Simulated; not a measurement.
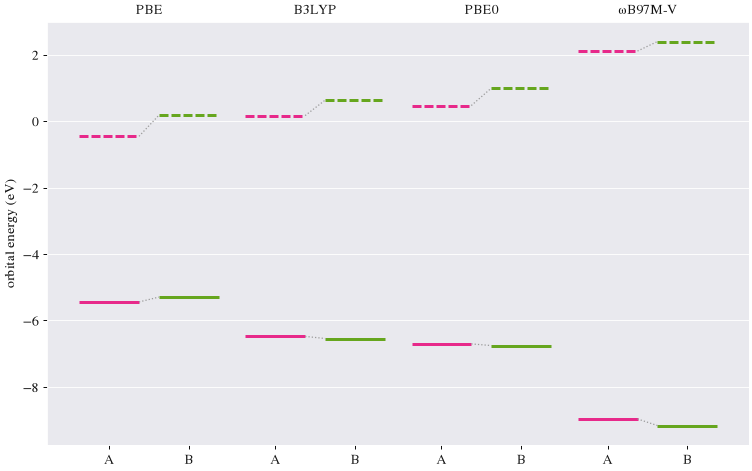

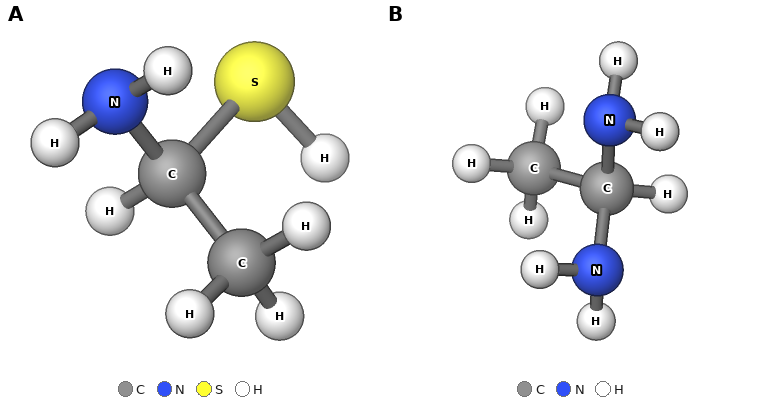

One change: A, C₂H₇NS (SMILES C[C@@H](N)S), becomes B, C₂H₈N₂ (SMILES CC(N)N). SH on C is replaced by NH₂. HOMO (solid) and LUMO (dashed) computed in def2-TZVPP at PBE0-D4/def2-TZVP geometries, both minima by their frequencies, gas phase. Empty levels above zero depend strongly on the basis.

Q: What does the change do to HOMO and LUMO?

A: PBE: the HOMO rises by 0.15 eV, the LUMO rises by 0.64 eV, and the separation goes from 4.98 to 5.47 eV. B3LYP: the HOMO falls by 0.06 eV, the LUMO rises by 0.46 eV, and the separation goes from 6.64 to 7.17 eV. PBE0: the HOMO falls by 0.05 eV, the LUMO rises by 0.52 eV, and the separation goes from 7.17 to 7.74 eV. ωB97M-V: the HOMO falls by 0.20 eV, the LUMO rises by 0.29 eV, and the separation goes from 11.07 to 11.55 eV.

Q: Do the functionals agree on the effect?

A: Not on every direction; the HOMO shift lies between −0.20 and 0.15 eV and the LUMO shift between 0.29 and 0.64 eV, while the separations themselves differ by up to 6.1 eV between functionals.
